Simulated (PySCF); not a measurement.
## Electronic structure of C3H4CuFN2 (Cu(IH)F) in real space

The calculation's input:

```
{"job": {"kind": "uv", "xc": "CAM-B3LYP", "basis": "def2-SVPD", "ip": true, "nstates": 15}, "charge": 0, "multiplicity": 1}
Cu     0.026707    -0.040864    -2.547462
C      0.015785    -0.020471    -0.685018
N     -0.813124     0.654945     0.146004
C     -0.528915     0.438287     1.476614
C      0.527123    -0.416193     1.497509
N      0.830948    -0.672045     0.177980
H     -1.549287     1.254456    -0.202634
H     -1.088886     0.895241     2.287052
H      1.074063    -0.850490     2.328928
H      1.574775    -1.278054    -0.141852
F      0.028870    -0.050313    -4.306232
```

Command:

```sh
OMP_NUM_THREADS=1 python probes_run.py task.json out
```

Geometry: PBE0-D3(BJ)/def2-SVP.

Computed with PySCF, CAM-B3LYP/def2-SVPD, SCF density, gas phase.

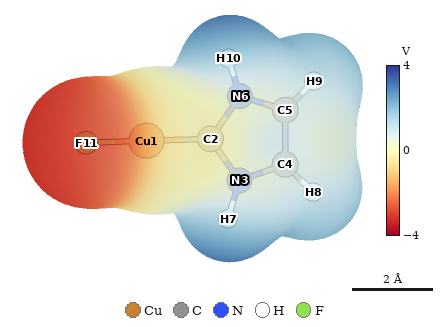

Figure 1. The electrostatic potential painted on the density surface at 0.002 e/bohr³, seen at a tilt; red is negative and blue positive.

Question: Where is the surface potential most negative and most positive?

Answer: The most negative region (about −3.2 V) lies over F11, the most positive (about +3.0 V) over H7 and H10.

Question: What dipole moment does the calculation give?

Answer: Its dipole moment is 10.46 D.

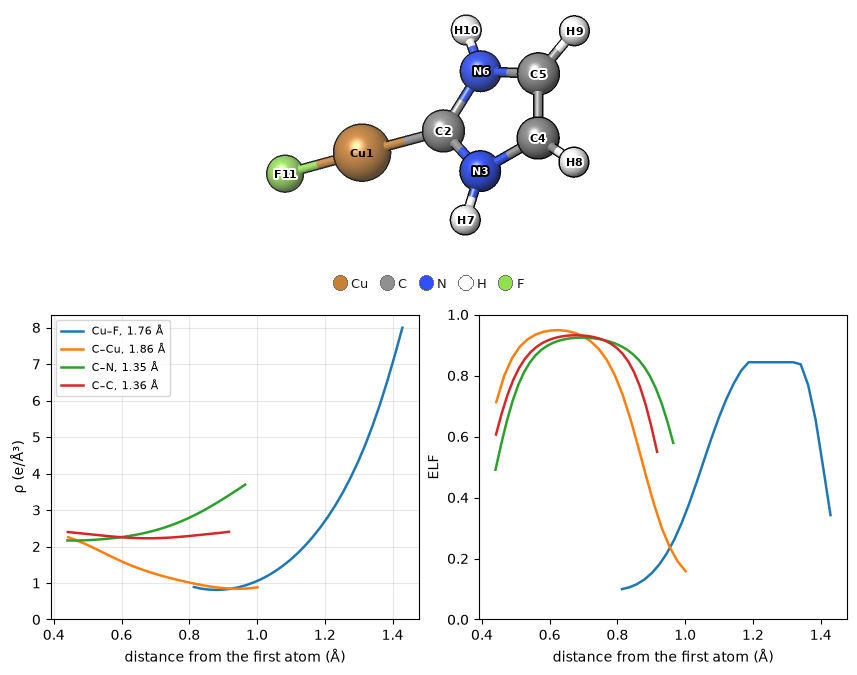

Figure 2. Electron density and electron localisation function along straight lines between neighbouring atoms. The curves leave out the atomic cores. The structure is drawn too.

Question: Compare the contacts.

Answer: Cu–F (1.76 Å): the density is about 0.81 e/Å³ at the midpoint; the ELF peaks at about 0.85 in the valence shell of F, 0.6 Å from its nucleus, and is about 0.15 at the midpoint.
C–Cu (1.86 Å): ρ at the midpoint is about 0.84 e/Å³; the ELF peaks at about 0.95 in the valence shell of C, 0.6 Å from its nucleus, and is about 0.30 at the midpoint.
C–N (1.35 Å): ρ at the midpoint is about 2.4 e/Å³; the ELF peaks at about 0.90 between the atoms: a covalent bond.
C–C (1.36 Å): ρ is about 2.2 e/Å³ halfway; the ELF peaks at about 0.95 between the atoms (a covalent bond).

The TDDFT CAM-B3LYP/def2-SVPD run behind this (11 atoms in its input) took 5 min of wall time on one thread of Intel Xeon at 2.5 GHz, with a peak memory of 1.1 GiB. The host was shared with other jobs.
